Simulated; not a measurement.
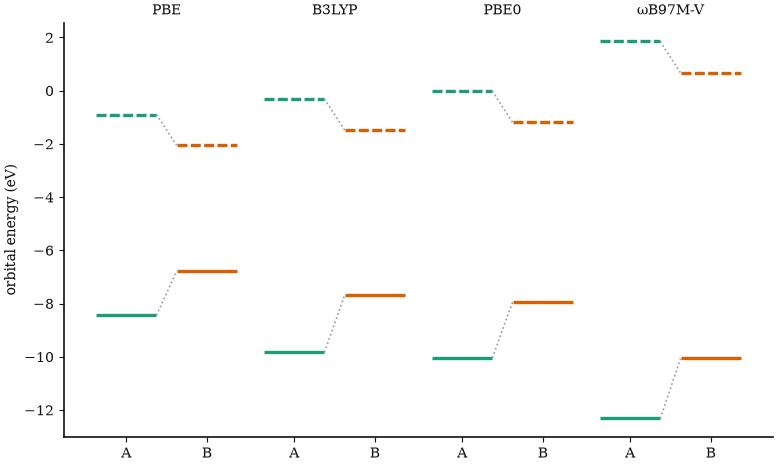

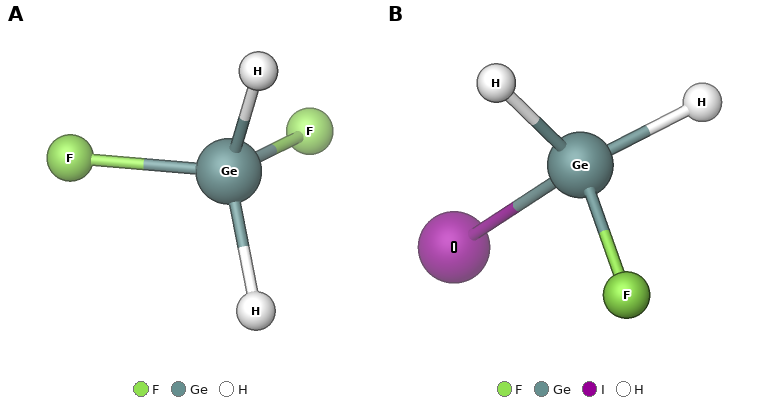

One change: A, GeH₂F₂ (SMILES [F][GeH2][F]), becomes B, GeH₂IF (SMILES [F][GeH2][I]). F on Ge is replaced by I. HOMO (solid) and LUMO (dashed) computed in def2-TZVPP at PBE0-D4/def2-TZVP geometries, both minima by their frequencies, gas phase. Empty levels above zero depend strongly on the basis.

What does the change do to HOMO and LUMO?

PBE: the HOMO rises by 1.66 eV, the LUMO falls by 1.16 eV, and the separation goes from 7.55 to 4.73 eV. B3LYP: the HOMO rises by 2.14 eV, the LUMO falls by 1.17 eV, and the separation goes from 9.52 to 6.21 eV. PBE0: the HOMO rises by 2.10 eV, the LUMO falls by 1.18 eV, and the separation goes from 10.02 to 6.75 eV. ωB97M-V: the HOMO rises by 2.25 eV, the LUMO falls by 1.18 eV, and the separation goes from 14.17 to 10.74 eV.

Do the functionals agree on the effect?

They agree on the direction for both levels; the HOMO shift lies between 1.66 and 2.25 eV and the LUMO shift between −1.18 and −1.16 eV, while the separations themselves differ by up to 6.6 eV between functionals.

Caveats: core potentials past krypton; spin-orbit coupling is left out, and with I it can shift these values.
